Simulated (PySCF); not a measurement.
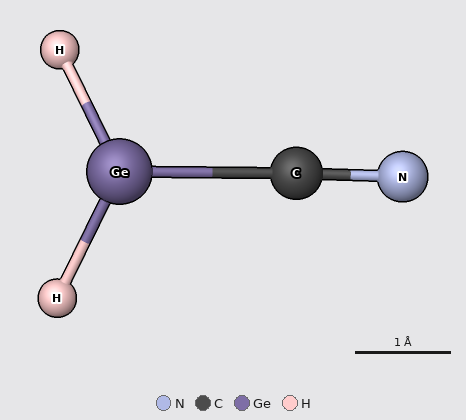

The structure as given in the input (ball-and-stick view, seen on its broad side). Sticks mark near contacts. Bond lengths as drawn: C–Ge 1.92 Å, C–N 1.13 Å and Ge–H 1.55 to 1.60 Å.

**Geometry relaxation, with input and output: CH$_{2}$GeN (charge +1) (part 1 of 2)**

CH$_{2}$GeN, charge +1, computed with HF/6-31G*, RHF (PySCF 2.14.0).

The atoms were displaced at random from an optimised geometry. The geometry is that of the parent species in another charge or spin state.

**Input (run.py)**
```python
from pyscf import gto, scf, symm
from pyscf.hessian import thermo
from pyscf.geomopt.geometric_solver import kernel as optimise

mol = gto.Mole()
mol.atom = 'mol.xyz'
mol.verbose = 3
mol.charge = 1
mol.basis = '6-31g*'
mol.spin = 0
mol.max_memory = 1860
mol.build()

hf = scf.RHF(mol)
hf.conv_tol = 1e-10
hf = hf.newton()
converged, mol_eq = optimise(hf, maxsteps=80)
print('converged:', converged)
print(mol_eq.tostring())

hf.reset(mol_eq)
mol = mol_eq
hf.kernel()
energy = hf.e_tot
print('E(%s) = %.9f' % ('HF', energy))
hess = hf.Hessian().kernel()
modes = thermo.harmonic_analysis(mol, hess)
thermo.dump_normal_mode(mol, modes)
symm.geom.TOLERANCE = 1e-3  # for the symmetry number
th = thermo.thermo(hf, modes['freq_au'], 298.15, 101325)
thermo.dump_thermo(mol, th)
```

**File mol.xyz**
```
5
CH2GeN
N      1.586299    -1.019766     1.330873
C      0.846707    -0.552402     0.615430
Ge    -0.272218     0.241347    -0.723255
H     -1.677438    -0.516793    -0.647286
H     -0.378813     1.764214    -0.476397
```

Launch command:
```bash
OMP_NUM_THREADS=1 python run.py
```

**Log**
```
#|     Arguments passed to driver run_optimizer():      |#
customengine              <pyscf.geomopt.geometric_solver.PySCFEngine object>
maxiter                   80
----------------------------------------------------------
Custom engine selected.
Bonds will be generated from interatomic distances less than 1.20 times sum of covalent radii
15 internal coordinates being used (instead of 15 Cartesians)
Internal coordinate system (atoms numbered from 1):
Distance 1-2
Distance 2-3
Distance 3-4
Distance 3-5
Angle 2-3-4
Angle 2-3-5
Angle 4-3-5
LinearAngleX 1-2-3
LinearAngleY 1-2-3
Translation-X 1-5
Translation-Y 1-5
Translation-Z 1-5
Rotation-A 1-5
Rotation-B 1-5
Rotation-C 1-5
<class 'geometric.internal.Distance'> : 4
<class 'geometric.internal.Angle'> : 3
<class 'geometric.internal.LinearAngle'> : 2
<class 'geometric.internal.TranslationX'> : 1
<class 'geometric.internal.TranslationY'> : 1
<class 'geometric.internal.TranslationZ'> : 1
<class 'geometric.internal.RotationA'> : 1
<class 'geometric.internal.RotationB'> : 1
<class 'geometric.internal.RotationC'> : 1
> ===== Optimization Info: ====
> Job type: Energy minimization
> Maximum number of optimization cycles: 80
> Initial / maximum trust radius (Angstrom): 0.100 / 0.300
> Convergence Criteria:
> Will converge when all 5 criteria are reached:
>  |Delta-E| < 1.00e-06
>  RMS-Grad  < 3.00e-04
>  Max-Grad  < 4.50e-04
>  RMS-Disp  < 1.20e-03
>  Max-Disp  < 1.80e-03
> === End Optimization Info ===

Geometry optimization cycle 1
Cartesian coordinates (Angstrom)
 Atom        New coordinates             dX        dY        dZ
   N   1.586299  -1.019766   1.330873    0.000000  0.000000  0.000000
   C   0.846707  -0.552402   0.615430    0.000000  0.000000  0.000000
  Ge  -0.272218   0.241347  -0.723255    0.000000  0.000000  0.000000
   H  -1.677438  -0.516793  -0.647286    0.000000  0.000000  0.000000
   H  -0.378813   1.764214  -0.476397    0.000000  0.000000  0.000000

WARN: Mole.unit (angstrom) is changed to Bohr

converged SCF energy = -2168.17455612268
--------------- SecondOrderRHF_Scanner gradients ---------------
         x                y                z
0 N    -0.0167828868     0.0122130989    -0.0216950741
1 C     0.0137432903    -0.0161539000     0.0491467832
2 Ge     0.0402032694     0.0037321221    -0.0734034597
3 H    -0.0240929188    -0.0030927102     0.0237990211
4 H    -0.0130707540     0.0033013892     0.0221527295
----------------------------------------------
cycle 1: E = -2168.17455612  dE = -2168.17  norm(grad) = 0.112312
Step    0 : Gradient = 5.023e-02/8.378e-02 (rms/max) Energy = -2168.1745561227
Hessian Eigenvalues: 5.00000e-02 5.00000e-02 5.00000e-02 ... 2.50000e-01 2.50000e-01 1.49485e+00

Geometry optimization cycle 2
Cartesian coordinates (Angstrom)
 Atom        New coordinates             dX        dY        dZ
   N   1.641042  -1.047212   1.313774    0.054743 -0.027446 -0.017099
   C   0.857355  -0.558506   0.648933    0.010648 -0.006104  0.033503
  Ge  -0.341407   0.260452  -0.580708   -0.069189  0.019105  0.142547
   H  -1.695274  -0.538593  -0.730500   -0.017836 -0.021800 -0.083214
   H  -0.357179   1.800459  -0.552133    0.021634  0.036245 -0.075736
converged SCF energy = -2168.19761563677
--------------- SecondOrderRHF_Scanner gradients ---------------
         x                y                z
0 N    -0.0010513402     0.0018452650    -0.0045095933
1 C     0.0027581829    -0.0069389472     0.0246543292
2 Ge     0.0293673148     0.0032140374    -0.0447557917
3 H    -0.0221760621    -0.0058457311     0.0117772496
4 H    -0.0088980954     0.0077253758     0.0128338062
----------------------------------------------
cycle 2: E = -2168.19761564  dE = -0.0230595  norm(grad) = 0.0673239
Step    1 : Displace = 9.594e-02/1.596e-01 (rms/max) Trust = 1.000e-01 (=) Grad = 3.011e-02/5.363e-02 (rms/max) E (change) = -2168.1976156368 (-2.306e-02) Quality = 1.076
Hessian Eigenvalues: 4.99998e-02 5.00000e-02 5.00000e-02 ... 2.49836e-01 2.51239e-01 1.65798e+00

Geometry optimization cycle 3
Cartesian coordinates (Angstrom)
 Atom        New coordinates             dX        dY        dZ
   N   1.670523  -1.061405   1.292225    0.029480 -0.014193 -0.021549
   C   0.857808  -0.559912   0.672110    0.000453 -0.001406  0.023177
  Ge  -0.394978   0.279764  -0.477209   -0.053571  0.019312  0.103499
   H  -1.691649  -0.552262  -0.783854    0.003625 -0.013669 -0.053354
   H  -0.337167   1.810415  -0.603907    0.020012  0.009956 -0.051774
converged SCF energy = -2168.2074944329
--------------- SecondOrderRHF_Scanner gradients ---------------
         x                y                z
0 N     0.0005661807     0.0006920897    -0.0022260517
1 C     0.0042308573    -0.0068271747     0.0171211676
2 Ge     0.0201759542     0.0051857275    -0.0243946112
3 H    -0.0194263014    -0.0077001850     0.0036003046
4 H    -0.0055466908     0.0086495425     0.0058991906
----------------------------------------------
cycle 3: E = -2168.20749443  dE = -0.0098788  norm(grad) = 0.044525
Step    2 : Displace = 6.672e-02/1.183e-01 (rms/max) Trust = 1.414e-01 (+) Grad = 1.991e-02/3.208e-02 (rms/max) E (change) = -2168.2074944329 (-9.879e-03) Quality = 1.002
Hessian Eigenvalues: 4.99989e-02 5.00000e-02 5.00000e-02 ... 2.49753e-01 2.54114e-01 1.66575e+00

Geometry optimization cycle 4
Cartesian coordinates (Angstrom)
 Atom        New coordinates             dX        dY        dZ
   N   1.711308  -1.080657   1.253011    0.040786 -0.019251 -0.039214
   C   0.853438  -0.559521   0.707923   -0.004370  0.000390  0.035813
  Ge  -0.482500   0.313870  -0.314690   -0.087523  0.034106  0.162519
   H  -1.675568  -0.572984  -0.863668    0.016081 -0.020722 -0.079814
   H  -0.302141   1.815892  -0.683212    0.035026  0.005477 -0.079305
converged SCF energy = -2168.21045221766
--------------- SecondOrderRHF_Scanner gradients ---------------
         x                y                z
0 N     0.0081867994    -0.0041141874     0.0038250033
1 C     0.0024201785    -0.0044634897     0.0037931361
2 Ge     0.0063979696     0.0072564570     0.0093546341
3 H    -0.0175732388    -0.0128571463    -0.0104481511
4 H     0.0005682914     0.0141783664    -0.0065246225
----------------------------------------------
cycle 4: E = -2168.21045222  dE = -0.00295778  norm(grad) = 0.0338682
Step    3 : Displace = 1.046e-01/1.881e-01 (rms/max) Trust = 2.000e-01 (+) Grad = 1.515e-02/2.415e-02 (rms/max) E (change) = -2168.2104522177 (-2.958e-03) Quality = 1.019
Hessian Eigenvalues: 4.99997e-02 5.00000e-02 5.00000e-02 ... 2.49776e-01 2.69425e-01 1.59638e+00

Geometry optimization cycle 5
Cartesian coordinates (Angstrom)
 Atom        New coordinates             dX        dY        dZ
   N   1.710967  -1.081392   1.273915   -0.000341 -0.000736  0.020904
   C   0.865889  -0.565849   0.701677    0.012450 -0.006327 -0.006247
  Ge  -0.446940   0.294827  -0.362762    0.035560 -0.019043 -0.048072
   H  -1.703787  -0.568028  -0.848829   -0.028219  0.004956  0.014839
   H  -0.321591   1.837042  -0.664636   -0.019450  0.021150  0.018576
converged SCF energy = -2168.20893348447
--------------- SecondOrderRHF_Scanner gradients ---------------
         x                y                z
0 N     0.0106323209    -0.0056578428     0.0054920763
1 C    -0.0010643810    -0.0023507740     0.0050754276
2 Ge     0.0159053997     0.0002175701     0.0021318526
3 H    -0.0237825944    -0.0133959493    -0.0082596405
4 H    -0.0016907452     0.0211869960    -0.0044397160
----------------------------------------------
cycle 5: E = -2168.20893348  dE = 0.00151873  norm(grad) = 0.0418325
Step    4 : Displace = 3.688e-02/6.363e-02 (rms/max) Trust = 2.828e-01 (+) Grad = 1.871e-02/2.852e-02 (rms/max) E (change) = -2168.2089334845 (+1.519e-03) Quality = 1.051
Hessian Eigenvalues: 2.19480e-02 5.00000e-02 5.00000e-02 ... 2.53878e-01 6.73679e-01 1.61824e+00
Inverse iteration for Cartesians failed
Internal coordinate system may have changed
-- Added: --
Out-of-Plane 3-2-4-5
-- Deleted: --
Angle 2-3-4
Refreshing coordinate system and resetting rotations
Updating Hessian using 4 steps from history
Skipping optimization step
Hessian Eigenvalues: 1.30326e-02 4.99953e-02 5.00000e-02 ... 2.49958e-01 2.50958e-01 1.41758e+00

Geometry optimization cycle 6
Cartesian coordinates (Angstrom)
 Atom        New coordinates             dX        dY        dZ
   N   1.506296  -1.190628   1.196531   -0.204671 -0.109236 -0.077384
   C   0.741676  -0.557048   0.602223   -0.124212  0.008800 -0.099454
  Ge  -0.414625   0.439833  -0.397769    0.032315  0.145006 -0.035007
   H  -1.329568  -0.698253  -0.583634    0.374220 -0.130225  0.265195
   H  -0.399242   1.922696  -0.717986   -0.077651  0.085654 -0.053350
converged SCF energy = -2168.19455697721
--------------- SecondOrderRHF_Scanner gradients ---------------
         x                y                z
0 N     0.0332466287    -0.0219878186     0.0235372275
1 C    -0.0676402103     0.0159280085    -0.0402573813
2 Ge     0.0079682951     0.0012290872    -0.0026445488
3 H     0.0296026781     0.0015424729     0.0194346173
4 H    -0.0031773916     0.0032882501    -0.0000699147
----------------------------------------------
cycle 6: E = -2168.19455698  dE = 0.0143765  norm(grad) = 0.0997079
Step    5 : Displace = 2.653e-01/4.768e-01 (rms/max) Trust = 3.000e-01 (+) Grad = 4.459e-02/8.031e-02 (rms/max) E (change) = -2168.1945569772 (+1.438e-02) Quality = -2.381
Rejecting step - quality is lower than -1.0
Hessian Eigenvalues: 1.30326e-02 4.99953e-02 5.00000e-02 ... 2.49958e-01 2.50958e-01 1.41758e+00

Geometry optimization cycle 7
Cartesian coordinates (Angstrom)
 Atom        New coordinates             dX        dY        dZ
   N   1.609665  -1.115327   1.227627    0.103369  0.075301  0.031095
   C   0.796882  -0.550017   0.647148    0.055206  0.007031  0.044926
  Ge  -0.444838   0.358618  -0.368371   -0.030212 -0.081215  0.029398
   H  -1.517339  -0.617591  -0.728466   -0.187771  0.080661 -0.144832
   H  -0.339833   1.840918  -0.678573    0.059409 -0.081778  0.039413
converged SCF energy = -2168.2104857679
--------------- SecondOrderRHF_Scanner gradients ---------------
         x                y                z
0 N     0.0178468309    -0.0101454247     0.0111310238
1 C    -0.0318924674     0.0076342128    -0.0174239369
2 Ge     0.0050782670     0.0005577217    -0.0009999684
3 H     0.0107818941    -0.0005246080     0.0078320699
4 H    -0.0018145246     0.0024780982    -0.0005391884
----------------------------------------------
cycle 7: E = -2168.21048577  dE = -0.0159288  norm(grad) = 0.0462497
Step    6 : Displace = 1.248e-01/2.274e-01 (rms/max) Trust = 1.327e-01 (x) Grad = 2.068e-02/3.713e-02 (rms/max) E (change) = -2168.2104857679 (-1.552e-03) Quality = 0.269
Hessian Eigenvalues: 1.72403e-02 4.99993e-02 5.00000e-02 ... 2.49996e-01 2.72565e-01 1.40159e+00

Geometry optimization cycle 8
Cartesian coordinates (Angstrom)
 Atom        New coordinates             dX        dY        dZ
   N   1.683694  -1.026925   1.238505    0.074029  0.088402  0.010879
   C   0.836802  -0.532974   0.672547    0.039920  0.017044  0.025398
  Ge  -0.489492   0.267646  -0.337204   -0.044654 -0.090972  0.031167
   H  -1.643771  -0.508310  -0.846799   -0.126432  0.109281 -0.118333
   H  -0.282696   1.717164  -0.627684    0.057137 -0.123754  0.050889
converged SCF energy = -2168.21250436746
--------------- SecondOrderRHF_Scanner gradients ---------------
         x                y                z
0 N    -0.0149177493     0.0084206868    -0.0108891550
1 C     0.0119902639    -0.0028980246     0.0076797952
2 Ge    -0.0064206376    -0.0062639915    -0.0009396748
3 H     0.0100521843     0.0100782459     0.0027157619
4 H    -0.0007040612    -0.0093369166     0.0014332727
----------------------------------------------
cycle 8: E = -2168.21250437  dE = -0.0020186  norm(grad) = 0.0316896
Step    7 : Displace = 1.344e-01/2.059e-01 (rms/max) Trust = 1.327e-01 (=) Grad = 1.417e-02/2.030e-02 (rms/max) E (change) = -2168.2125043675 (-2.019e-03) Quality = 0.294
Hessian Eigenvalues: 4.89335e-02 4.99994e-02 5.00000e-02 ... 2.49262e-01 3.18729e-01 1.42981e+00

Geometry optimization cycle 9
Cartesian coordinates (Angstrom)
 Atom        New coordinates             dX        dY        dZ
   N   1.708488  -1.070080   1.266206    0.024794 -0.043155  0.027701
   C   0.882081  -0.554114   0.690823    0.045280 -0.021140  0.018276
  Ge  -0.466282   0.295524  -0.350024    0.023210  0.027878 -0.012820
   H  -1.719540  -0.572118  -0.862190   -0.075769 -0.063807 -0.015391
   H  -0.300211   1.817388  -0.645450   -0.017515  0.100224 -0.017766
converged SCF energy = -2168.20913086077
--------------- SecondOrderRHF_Scanner gradients ---------------
         x                y                z
0 N    -0.0151323448     0.0093890275    -0.0114531258
1 C     0.0282948780    -0.0167862328     0.0222741330
2 Ge     0.0114612815     0.0066641138     0.0030014956
3 H    -0.0249979471    -0.0147789580    -0.0104666492
4 H     0.0003741325     0.0155120494    -0.0033558537
----------------------------------------------
cycle 9: E = -2168.20913086  dE = 0.00337351  norm(grad) = 0.0584509
Step    8 : Displace = 7.502e-02/1.025e-01 (rms/max) Trust = 1.327e-01 (=) Grad = 2.614e-02/3.973e-02 (rms/max) E (change) = -2168.2091308608 (+3.374e-03) Quality = -1.189
Rejecting step - quality is lower than -1.0
Hessian Eigenvalues: 4.89335e-02 4.99994e-02 5.00000e-02 ... 2.49262e-01 3.18729e-01 1.42981e+00

Geometry optimization cycle 10
Cartesian coordinates (Angstrom)
 Atom        New coordinates             dX        dY        dZ
   N   1.687353  -1.054036   1.251897   -0.021135  0.016044 -0.014309
   C   0.850908  -0.543178   0.677596   -0.031173  0.010936 -0.013227
  Ge  -0.478190   0.290335  -0.345568   -0.011908 -0.005189  0.004456
   H  -1.663009  -0.548383  -0.842610    0.056531  0.023735  0.019580
   H  -0.292525   1.771862  -0.641950    0.007686 -0.045526  0.003500
converged SCF energy = -2168.21343008973
--------------- SecondOrderRHF_Scanner gradients ---------------
         x                y                z
0 N    -0.0057888377     0.0035933180    -0.0048974042
1 C     0.0097789805    -0.0050195020     0.0080715700
2 Ge     0.0023062750     0.0016558059     0.0011059083
3 H    -0.0063968875    -0.0029756362    -0.0033420224
4 H     0.0001004697     0.0027460143    -0.0009380518
----------------------------------------------
cycle 10: E = -2168.21343009  dE = -0.00429923  norm(grad) = 0.0183041
Step    9 : Displace = 3.808e-02/5.730e-02 (rms/max) Trust = 3.751e-02 (x) Grad = 8.186e-03/1.364e-02 (rms/max) E (change) = -2168.2134300897 (-9.257e-04) Quality = 0.450
Hessian Eigenvalues: 4.98552e-02 4.99994e-02 5.00000e-02 ... 2.49120e-01 2.63345e-01 1.24292e+00

Geometry optimization cycle 11
Cartesian coordinates (Angstrom)
 Atom        New coordinates             dX        dY        dZ
   N   1.665976  -1.065112   1.247901   -0.021377 -0.011075 -0.003996
   C   0.834753  -0.541575   0.663906   -0.016155  0.001602 -0.013690
  Ge  -0.475483   0.306276  -0.351148    0.002708  0.015941 -0.005581
   H  -1.622423  -0.563387  -0.813486    0.040587 -0.015004  0.029124
   H  -0.298287   1.780399  -0.647807   -0.005762  0.008537 -0.005857
converged SCF energy = -2168.21366017646
--------------- SecondOrderRHF_Scanner gradients ---------------
         x                y                z
0 N     0.0083960556    -0.0048527787     0.0050423255
1 C    -0.0096275513     0.0041650507    -0.0052461755
2 Ge    -0.0000317608     0.0009707613    -0.0003129403
3 H     0.0013557366    -0.0002403763     0.0007266272
4 H    -0.0000924802    -0.0000426570    -0.0002098369
----------------------------------------------
cycle 11: E = -2168.21366018  dE = -0.000230087  norm(grad) = 0.0161415
Step   10 : Displace = 2.896e-02/5.221e-02 (rms/max) Trust = 3.751e-02 (=) Grad = 7.219e-03/1.173e-02 (rms/max) E (change) = -2168.2136601765 (-2.301e-04) Quality = 0.574
Hessian Eigenvalues: 4.98768e-02 4.99994e-02 5.00000e-02 ... 2.49631e-01 3.11136e-01 1.45956e+00

Geometry optimization cycle 12
Cartesian coordinates (Angstrom)
 Atom        New coordinates             dX        dY        dZ
   N   1.670342  -1.056697   1.250065    0.004366  0.008415  0.002164
   C   0.841092  -0.540743   0.664224    0.006339  0.000832  0.000319
  Ge  -0.475697   0.296398  -0.351597   -0.000215 -0.009877 -0.000449
   H  -1.636417  -0.554148  -0.822346   -0.013994  0.009239 -0.008860
   H  -0.294782   1.771789  -0.640981    0.003505 -0.008610  0.006826
converged SCF energy = -2168.21374712013
--------------- SecondOrderRHF_Scanner gradients ---------------
         x                y                z
0 N     0.0002127994     0.0000562338    -0.0006045405
1 C    -0.0007213924     0.0001664164     0.0006891269
2 Ge     0.0004658738    -0.0003311349    -0.0000970722
3 H     0.0000890492     0.0001396888     0.0000245751
4 H    -0.0000463300    -0.0000312040    -0.0000120893
----------------------------------------------
cycle 12: E = -2168.21374712  dE = -8.69437e-05  norm(grad) = 0.00134326
Step   11 : Displace = 1.204e-02/1.900e-02 (rms/max) Trust = 3.751e-02 (=) Grad = 6.007e-04/1.011e-03 (rms/max) E (change) = -2168.2137471201 (-8.694e-05) Quality = 1.011
Hessian Eigenvalues: 4.98749e-02 4.99995e-02 5.00000e-02 ... 2.47155e-01 3.12013e-01 1.49275e+00
```

Timing: the PySCF run behind this (5 atoms in its input) needed 1.8 min of wall time on one thread of Intel Xeon 6975P-C (Granite Rapids). The host was shared with other jobs, which can slow a run.
